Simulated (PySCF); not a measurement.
## Geometry relaxation of C2H5NSi

The run: geometry relaxation of C2H5NSi, SMILES C[SiH2]C#N. Method and program: PBE0-D3(BJ)/def2-SVP geometry optimisation, gas phase (PySCF 2.14.0).

It belongs to a series of runs on one base structure; here: H on Si replaced by CN.

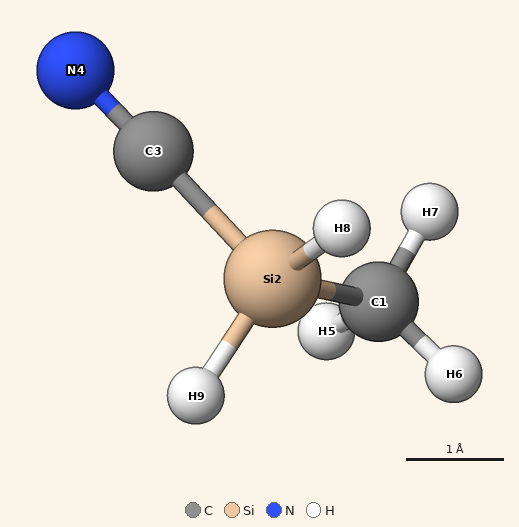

**Figure 1.** The starting structure (ball-and-stick view, seen at a tilt; atoms are numbered from 1 in the order of the input). Bond lengths as drawn: C–H 1.09 to 1.11 Å, C–N 1.19 Å, C–Si 1.86 Å and H–Si 1.47 to 1.48 Å.

Input file
```
{"job": {"xc": "PBE0", "basis": "def2-SVP", "d3": "d3bj", "grid": 1, "shake": 0.01, "kind": "geom"}, "charge": 0, "multiplicity": 1}
C     -1.189520     0.338090    -0.002620
Si     0.348360    -0.709830    -0.058900
C      1.794590     0.450530     0.085460
N      2.741500     1.166170     0.182860
H     -1.285400     0.913850     0.913700
H     -2.105520    -0.246920    -0.094790
H     -1.217000     1.080830    -0.821880
H      0.530410    -1.395470    -1.341300
H      0.440390    -1.614390     1.103750
```

The first line tells a small driver script what to run in PySCF; the rest is the geometry in Å.

Run as:
```bash
OMP_NUM_THREADS=1 python <driver script> task.json out
```

Log
```
step   0  E = -422.98465561  max force = 0.059356
step   1  E = -422.98682589  max force = 0.008618
step   2  E = -422.98770353  max force = 0.002980
step   3  E = -422.98803816  max force = 0.002155
step   4  E = -422.98813271  max force = 0.001818
step   5  E = -422.98819488  max force = 0.000878
step   6  E = -422.98820483  max force = 0.000221
optimisation converged
```

Trajectory as extended XYZ (Å, eV, eV/Å), 7 frames, from step=0 to step=6
```
9
Properties=species:S:1:pos:R:3:forces:R:3 step=0 energy=-11509.99874
C    -1.1895    0.3381   -0.0026   -0.2340   0.3617  -0.5809
Si    0.3484   -0.7098   -0.0589   -0.1109   0.6048   0.2685
C     1.7946    0.4505    0.0855    3.0522   2.1175   0.3236
N     2.7415    1.1662    0.1829   -2.8562  -2.0885  -0.2943
H    -1.2854    0.9139    0.9137    0.1699   0.1443   0.5390
H    -2.1055   -0.2469   -0.0948   -0.2235  -0.3676  -0.0450
H    -1.2170    1.0808   -0.8219    0.1740  -0.1897   0.0162
H     0.5304   -1.3955   -1.3413    0.0013  -0.3206  -0.3366
H     0.4404   -1.6144    1.1038    0.0272  -0.2619   0.1095
9
Properties=species:S:1:pos:R:3:forces:R:3 step=1 energy=-11510.05780
C    -1.1492    0.3327   -0.0054   -0.3431   0.1325  -0.1827
Si    0.3658   -0.7569   -0.0580   -0.0350   0.4432   0.1306
C     1.7714    0.4583    0.0901    0.0038   0.0543   0.0091
N     2.5143    1.3436    0.1862    0.1270  -0.0648  -0.0029
H    -1.2089    0.9088    0.9267    0.1292  -0.0289   0.1603
H    -2.0863   -0.2330   -0.0977   -0.0282  -0.1575  -0.0068
H    -1.1361    1.0674   -0.8272    0.1122  -0.0884  -0.0196
H     0.5345   -1.4590   -1.3489    0.0089  -0.1575  -0.1083
H     0.4522   -1.6791    1.1004    0.0252  -0.1327   0.0203
9
Properties=species:S:1:pos:R:3:forces:R:3 step=2 energy=-11510.08168
C    -1.1776    0.3356   -0.0081   -0.1532   0.0634  -0.0302
Si    0.3616   -0.7216   -0.0540    0.0518   0.1193   0.0234
C     1.7987    0.4634    0.0915   -0.1175   0.0729   0.0064
N     2.5828    1.3130    0.1853    0.0856  -0.0936  -0.0097
H    -1.2313    0.9023    0.9339    0.0337  -0.0296   0.0104
H    -2.0972   -0.2639   -0.0996    0.0664  -0.0466   0.0075
H    -1.1642    1.0622   -0.8355    0.0274  -0.0229   0.0003
H     0.5301   -1.4461   -1.3435   -0.0004  -0.0338   0.0109
H     0.4549   -1.6622    1.0963    0.0062  -0.0290  -0.0189
9
Properties=species:S:1:pos:R:3:forces:R:3 step=3 energy=-11510.09079
C    -1.2003    0.3408   -0.0092    0.0526   0.0116   0.0299
Si    0.3579   -0.6887   -0.0511    0.0582  -0.0816  -0.0241
C     1.8158    0.4676    0.0906   -0.1108   0.0917   0.0067
N     2.6484    1.2701    0.1800    0.0573  -0.0661  -0.0082
H    -1.2570    0.8985    0.9382   -0.0302   0.0003  -0.0295
H    -2.0934   -0.2962   -0.0986    0.0151   0.0007   0.0029
H    -1.1965    1.0617   -0.8402   -0.0286   0.0101   0.0077
H     0.5263   -1.4295   -1.3340   -0.0043   0.0182   0.0148
H     0.4565   -1.6414    1.0906   -0.0093   0.0151  -0.0002
9
Properties=species:S:1:pos:R:3:forces:R:3 step=4 energy=-11510.09336
C    -1.2073    0.3428   -0.0084    0.0810  -0.0132   0.0254
Si    0.3580   -0.6766   -0.0506    0.0297  -0.0935  -0.0209
C     1.8206    0.4717    0.0891   -0.0670   0.0757   0.0046
N     2.6801    1.2457    0.1751    0.0342  -0.0427  -0.0045
H    -1.2724    0.8986    0.9391   -0.0285   0.0063  -0.0181
H    -2.0884   -0.3104   -0.0967   -0.0093   0.0116  -0.0003
H    -1.2149    1.0626   -0.8400   -0.0279   0.0106   0.0020
H     0.5256   -1.4209   -1.3315   -0.0042   0.0242   0.0072
H     0.4566   -1.6307    1.0901   -0.0080   0.0210   0.0045
9
Properties=species:S:1:pos:R:3:forces:R:3 step=5 energy=-11510.09505
C    -1.2108    0.3431   -0.0068    0.0392  -0.0209   0.0059
Si    0.3590   -0.6689   -0.0506   -0.0022  -0.0452  -0.0051
C     1.8224    0.4777    0.0870   -0.0174   0.0313  -0.0003
N     2.7079    1.2220    0.1694    0.0120  -0.0117   0.0010
H    -1.2866    0.8990    0.9393   -0.0078   0.0051   0.0002
H    -2.0845   -0.3205   -0.0940   -0.0152   0.0129  -0.0009
H    -1.2321    1.0623   -0.8386   -0.0085   0.0036  -0.0032
H     0.5253   -1.4118   -1.3315   -0.0002   0.0132  -0.0024
H     0.4570   -1.6201    1.0921    0.0000   0.0116   0.0048
9
Properties=species:S:1:pos:R:3:forces:R:3 step=6 energy=-11510.09532
C    -1.2106    0.3421   -0.0062    0.0027  -0.0111  -0.0011
Si    0.3592   -0.6693   -0.0509   -0.0054  -0.0114   0.0011
C     1.8210    0.4798    0.0863   -0.0023   0.0112  -0.0020
N     2.7130    1.2165    0.1682    0.0025  -0.0040   0.0019
H    -1.2881    0.8992    0.9391    0.0025   0.0019   0.0024
H    -2.0858   -0.3199   -0.0928   -0.0060   0.0071   0.0003
H    -1.2346    1.0614   -0.8381    0.0020   0.0000  -0.0018
H     0.5255   -1.4093   -1.3330    0.0015   0.0035  -0.0027
H     0.4582   -1.6178    1.0936    0.0026   0.0027   0.0019
```

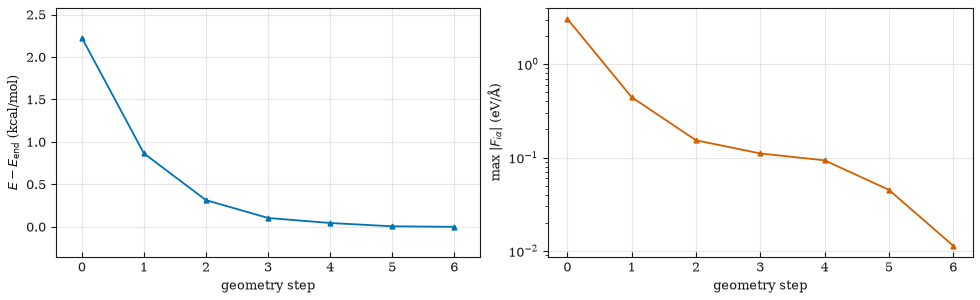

**Figure 2.** Progress of the relaxation, step by step (steps are counted from 0).

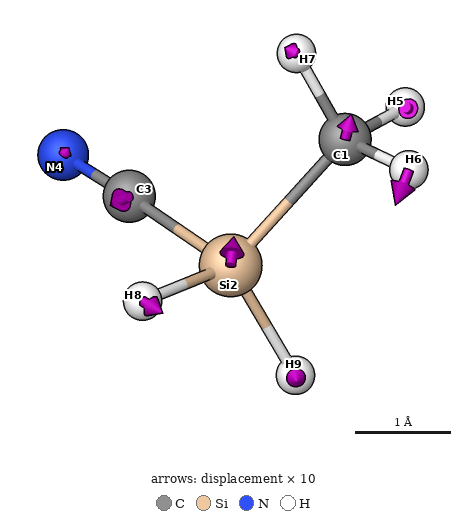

**Figure 3.** The starting structure with the displacements as pink arrows, magnified 10 times (ball-and-stick view, seen at a tilt). The two geometries are laid on each other by the best rigid fit. The atom that moves furthest after the best rigid fit is H6 (0.042 Å). Largest moves by element: H 0.042 Å, Si 0.036 Å, C 0.035 Å, N 0.012 Å. Distances before and after: C3–N4 1.191 → 1.160 Å, Si2–H8 1.466 → 1.490 Å, Si2–H9 1.476 → 1.490 Å, C1–H5 1.086 → 1.100 Å. Among the angles that change: H8–Si2–H9 113.3° → 109.7°, H5–C1–H7 105.5° → 108.5°, Si2–C1–H6 112.9° → 109.9°. Over 6 geometry steps the energy falls by 2.23 kcal/mol. The largest force component goes from 3.1 to 0.011 eV/Å. (Atoms are counted from 1 in the order of the input.)

Summary

| quantity | value |
| --- | --- |
| outcome | converged |
| total energy | −422.988205 hartree |
| dipole moment | 3.82 D |
| point group | Cs |
| hardware | 1 CPU thread, shared host |
| wall time | 25 s |
| peak memory | 0.35 GiB |

Hardware used: one thread of Arm Neoverse N1. The machine was shared with other jobs.
